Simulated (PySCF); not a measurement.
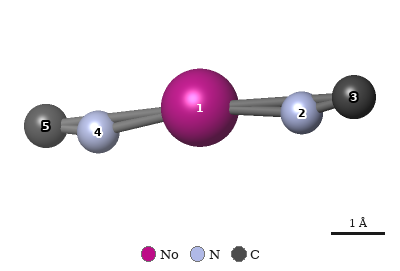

Starting structure of NoC2N2. A ball-and-stick model, seen at a tilt.

The start is a saddle point found before, displaced along its imaginary mode.

These are results of PySCF, RKS PBE0, No Stuttgart RSC 1997 with ECP60, N def2-SVP, C def2-SVP; non-relativistic Hamiltonian with scalar-relativistic core potentials; density fitting, not measurements.

The input:
```
mol = gto.M(atom='''
No     0.03080    -0.00165    -0.00000
N     -0.24964     0.01337     2.30442
C     -0.04120     0.00221     3.48577
N     -0.24964     0.01337    -2.30442
C     -0.04120     0.00221    -3.48577''',
    basis={'No': 'Stuttgart RSC 1997', 'N': 'def2-SVP', 'C': 'def2-SVP'},
    ecp={'No': 'Stuttgart RSC 1997'},
    charge=0, spin=0)
mf = dft.RKS(mol, xc='PBE0')
mf.grids.atom_grid = (50, 194)  # f atoms: at least (60, 302), unpruned
mf = mf.density_fit()  # No AutoAux, N def2-universal-JKFIT, C def2-universal-JKFIT
mf.conv_tol = 1e-08; mf.max_cycle = 55
mf.kernel(dm0)
# quasi-Newton relaxation in Cartesian coordinates to a largest gradient under 0.00045 Eh/bohr, steps kept in the point group
```

Run as
```bash
OMP_NUM_THREADS=4 python run.py
```

> Where does the relaxation end?

The largest move after the best rigid fit is that of No1, 0.99 Å. By element the largest moves are No 0.99 Å, C 0.79 Å, N 0.42 Å. Some distances before and after: No1–N2 2.321 → 2.226 Å, No1–C3 3.487 → 3.401 Å, N2–C3 1.200 → 1.182 Å. Among the angles between lasting bonds that change: N2–No1–N4 166.1° → 116.3°, No1–N2–C3 163.0° → 172.4°. Over 22 geometry steps the energy falls by 9.03 kcal/mol. Largest force component: 1.9 eV/Å at the start, 0.013 eV/Å at the end.

History of the run:

```json
{"step": "0", "E − E(0), kcal/mol": "0.00", "largest force component, eV/Å": "1.8620"}
{"step": "1", "E − E(0), kcal/mol": "-0.57", "largest force component, eV/Å": "2.1309"}
{"step": "2", "E − E(0), kcal/mol": "-1.86", "largest force component, eV/Å": "0.3067"}
{"step": "3", "E − E(0), kcal/mol": "-3.18", "largest force component, eV/Å": "1.3270"}
{"step": "4", "E − E(0), kcal/mol": "-4.54", "largest force component, eV/Å": "2.4038"}
{"step": "5", "E − E(0), kcal/mol": "-6.52", "largest force component, eV/Å": "1.1145"}
{"step": "6", "E − E(0), kcal/mol": "-7.65", "largest force component, eV/Å": "0.4388"}
{"step": "7", "E − E(0), kcal/mol": "-7.96", "largest force component, eV/Å": "0.2880"}
{"step": "8", "E − E(0), kcal/mol": "-8.13", "largest force component, eV/Å": "0.2115"}
{"step": "9", "E − E(0), kcal/mol": "-8.16", "largest force component, eV/Å": "0.3055"}
{"step": "10", "E − E(0), kcal/mol": "-8.27", "largest force component, eV/Å": "0.8593"}
{"step": "11", "E − E(0), kcal/mol": "-8.38", "largest force component, eV/Å": "0.4853"}
{"step": "12", "E − E(0), kcal/mol": "-8.59", "largest force component, eV/Å": "0.2007"}
{"step": "13", "E − E(0), kcal/mol": "-8.69", "largest force component, eV/Å": "0.8001"}
{"step": "14", "E − E(0), kcal/mol": "-8.82", "largest force component, eV/Å": "0.1163"}
{"step": "15", "E − E(0), kcal/mol": "-8.91", "largest force component, eV/Å": "0.1792"}
{"step": "16", "E − E(0), kcal/mol": "-8.93", "largest force component, eV/Å": "0.5928"}
{"step": "17", "E − E(0), kcal/mol": "-8.99", "largest force component, eV/Å": "0.0294"}
{"step": "18", "E − E(0), kcal/mol": "-9.01", "largest force component, eV/Å": "0.0368"}
{"step": "19", "E − E(0), kcal/mol": "-9.02", "largest force component, eV/Å": "0.2135"}
{"step": "20", "E − E(0), kcal/mol": "-9.03", "largest force component, eV/Å": "0.0179"}
{"step": "21", "E − E(0), kcal/mol": "-9.03", "largest force component, eV/Å": "0.0153"}
{"step": "22", "E − E(0), kcal/mol": "-9.03", "largest force component, eV/Å": "0.0129"}
```

The structure at the end:

```xyz
5

No    1.0218   -0.0548    0.0000
N    -0.1512    0.0081    1.8912
C    -0.6351    0.0340    2.9688
N    -0.1512    0.0081   -1.8912
C    -0.6351    0.0340   -2.9688
```

The end point in the same view:

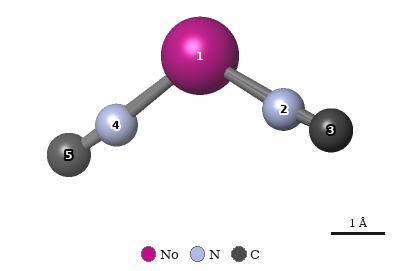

Timing: the PySCF run behind this (5 atoms in its input) took 2.1 min on 4 threads of Intel Xeon Platinum 8488C (Sapphire Rapids). The host was shared with other jobs, which can slow a run.
